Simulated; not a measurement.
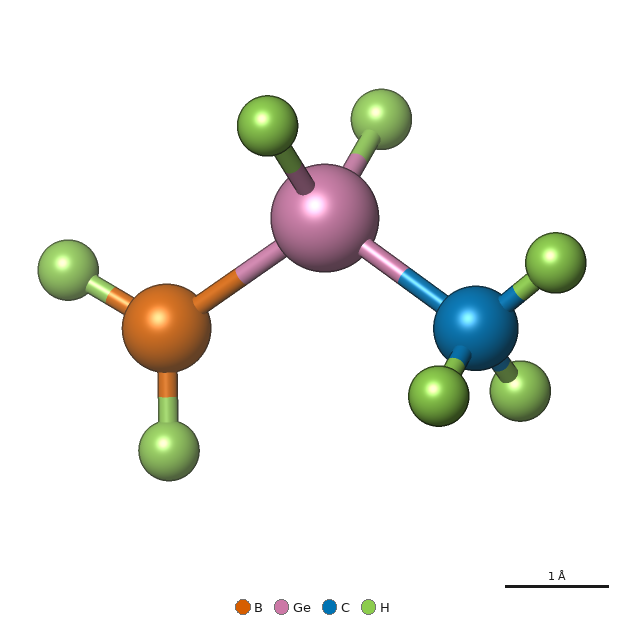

The structure as it stands in the input.

The calculation was set up as follows.

```yaml
crystal:
  periodic: [false, false, false]
  atoms:
    - {symbol: B, position_ang: [-1.172889, 0.483702, -1.419514]}
    - {symbol: Ge, position_ang: [0.124739, 0.668445, 0.167543]}
    - {symbol: C, position_ang: [0.776924, -1.023831, 0.906992]}
    - {symbol: H, position_ang: [-1.470189, -0.578369, -1.882000]}
    - {symbol: H, position_ang: [-1.652000, 1.461262, -1.913436]}
    - {symbol: H, position_ang: [-0.562226, 1.481222, 1.289566]}
    - {symbol: H, position_ang: [1.333758, 1.518239, -0.290738]}
    - {symbol: H, position_ang: [-0.058644, -1.623817, 1.270382]}
    - {symbol: H, position_ang: [1.462578, -0.844508, 1.735726]}
    - {symbol: H, position_ang: [1.301151, -1.593444, 0.138279]}
basis:
  gaussian: {orbitals: def2-SVP}
hamiltonian: {xc: {name: PBE}, dispersion: d3bj}
md: {timestep: 0.5 fs, n_steps: 20, ensemble: nvt_nose_hoover, temperature: 1000, initial_velocities: maxwell_boltzmann, seed: 646}
```

Command:

```sh
dft run in.yaml --threads 2 --pin off --events-out ev --progress --plain --max-ram 4352MiB
```

Result (its end):

```
mean field -58323.60933576 eV, -2143.3531099269 hartree, gradient 1.1e-5 eV, S^2 0.000000; 1 other end points of the search recorded, 0 dependent functions left out
the calculation of the forces begins
reference -58323.60937366 eV, -2143.3531113197 hartree; 25, 25 occupied and 70, 70 virtual orbitals, 1069 factors
md step    20: t =    10.00 fs  T =   362.8 K  F+E_penalty+E_count = -58323.77407795 eV  E_kin = 0.375131 eV  conserved = -58323.40064042 eV  (26 SCF iters, 3 dispersion substeps)
Total energy: -58323.77411585 eV, -2143.3591654833 hartree
Atom 0 at    -1.187308     0.487493    -1.405793 Å, force    -0.313117    -0.885801    -0.756607 eV/Å
Atom 1 at     0.130950     0.683029     0.165617 Å, force     0.968704     0.576399     0.289090 eV/Å
Atom 2 at     0.736345    -1.072972     0.863010 Å, force    -1.830828     1.722191     0.935020 eV/Å
Atom 3 at    -1.322888    -0.788480    -1.526820 Å, force    -0.252719     1.283173    -0.199138 eV/Å
Atom 4 at    -1.823672     1.288397    -2.159368 Å, force     0.623732    -0.660921     0.773696 eV/Å
Atom 5 at    -0.688778     1.343106     1.369787 Å, force     0.387617     0.001904    -0.351180 eV/Å
Atom 6 at     1.642286     1.450020    -0.049001 Å, force    -1.625100    -0.455062     0.128015 eV/Å
Atom 7 at     0.003921    -1.712883     1.353559 Å, force    -0.587231    -0.453192    -0.303716 eV/Å
Atom 8 at     1.341465    -0.733163     1.665342 Å, force     1.173922     0.480243     1.458527 eV/Å
Atom 9 at     1.392729    -1.532321     0.209969 Å, force     1.455020    -1.608935    -1.973707 eV/Å
Dipole moment:    -0.007765    -0.086021    -0.009891 e Å
```

The calculation finished and met its thresholds.

Time and hardware: the calculation behind this (10 atoms in its input) needed 23 s of wall time on 2 threads of Intel Xeon 6975P-C. The host was shared, and the program was a development build.
